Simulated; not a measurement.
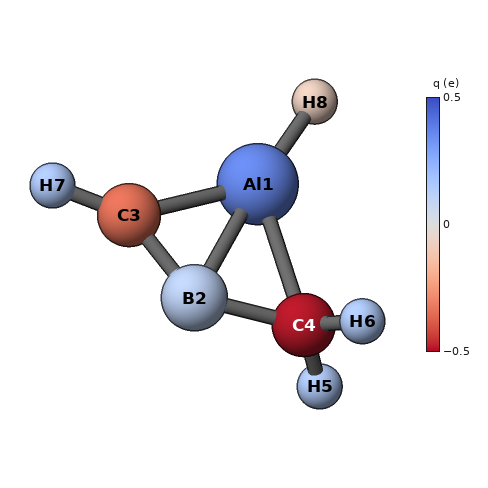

Atoms are coloured by their Mulliken charges. The computed structure is the end point of a PBE0-D4/def2-TZVP optimisation. No frequency run is at hand to confirm it as a minimum. Method: RKS PBE0-D4/def2-TZVP.

Give the Mulliken charges atom by atom.

```
atom  value (e)
 Al1       0.35
  B2       0.10
  C3      −0.33
  C4      −0.48
  H5       0.14
  H6       0.14
  H7       0.15
  H8      −0.07
```

Mulliken values depend strongly on the basis set and can even reverse the polarity of a bond.

Timing: the PBE0-D4/def2-TZVP run behind this (8 atoms in its input) took 24 s of wall time on 2 threads of Arm Neoverse V2. The host was shared, so the time is rough. The program was a development build.
